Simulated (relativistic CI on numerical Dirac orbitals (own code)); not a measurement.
```
atom Mn  Z=25  charge=3  electrons=22
nucleus A=55  rms_radius_fm=3.7057
hamiltonian dirac-coulomb  breit=on  qed=on  c_scale=1
orbitals kli  potential=per-configuration
slater_scale 0.8
correlation none
mixing on
configurations
  [Ar] 3d4
  [Ne] 3s2 3p5 3d5
end
absorption M2,3 T=300 lorentz=0.48 gauss=0.3
crystal_field Oh 10Dq=35250
```

Multiplet model: relativistic Dirac–Coulomb–Breit theory, one configuration a step, Slater integrals scaled by 0.8, 300 K, Voigt broadening (Lorentzian 0.48 eV, Gaussian 0.3 eV full widths), computed with a radial Dirac CI code. Dichroism is for the ground state at zero temperature, magnetised by an exchange field of 10 meV on Sz.

The M₂,₃ X-ray absorption spectrum that results:

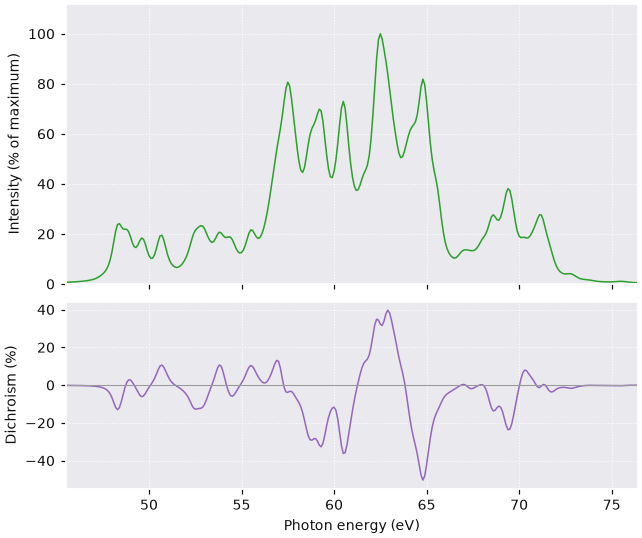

The main maxima lie at 48.4 eV (24), 52.8 eV (23), 53.8 eV (21), 55.5 eV (22), 57.5 eV (81), 59.2 eV (70), 60.5 eV (73), 62.5 eV (100), 64.8 eV (82), 68.6 eV (28), 69.4 eV (38) and 71.1 eV (28), heights in % of the largest; the centroid is at 60.9 eV. The ground state has S = 1.00. The circular dichroism (Δm = −1 less Δm = +1) is largest at 64.8 eV, −50 % of the isotropic maximum. The magnetised ground state has ⟨Lz⟩ = −0.47 and ⟨Sz⟩ = −0.47.

Known limits: free-ion energies, so absolute edge positions are off by a few eV from solids; core and valence shell share one n, so the strongest features autoionise and are far broader and can lie several eV off in experiment.
